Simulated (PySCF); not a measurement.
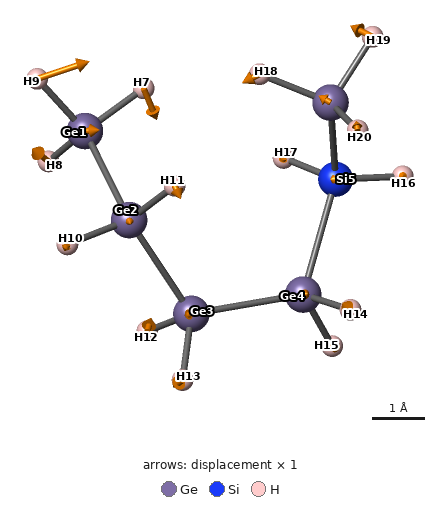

A relaxation of Ge5SiH14. The starting structure is drawn; orange arrows show the displacements, at their true length. The two geometries are superimposed by the best rigid fit.

Style: ball-and-stick. Shown face on.

The start comes from GFN2-xTB. Its atoms were then displaced at random by about 0.03 Å.

These are results of PySCF, PBE0-D3(BJ)/def2-SVP geometry optimisation, gas phase, not measurements. 

Q: What did the optimiser do to the structure, and how much energy did it gain?

A: An H atom moves most after the best rigid fit: 1.08 Å. Largest moves by element: H 1.08 Å, Ge 0.31 Å, Si 0.14 Å. Near-neighbour distances that change, for instance: Ge–Ge 2.252 → 2.426 Å, Ge–H 1.446 → 1.541 Å, H–Si 1.406 → 1.497 Å, Ge–H 1.593 → 1.543 Å. Bond angles that change, for instance: H–Ge–H 100.8° → 107.8°, Ge–Ge–Ge 117.1° → 110.3°, Si–Ge–H 116.5° → 109.8°. Among other motions, groups turn about Ge–Ge by about 30°. Over 20 geometry steps the energy falls by 0.685 eV. The run took 9.7 min on 2 threads of Intel(R) Xeon(R) 6975P-C, with other jobs on the host.
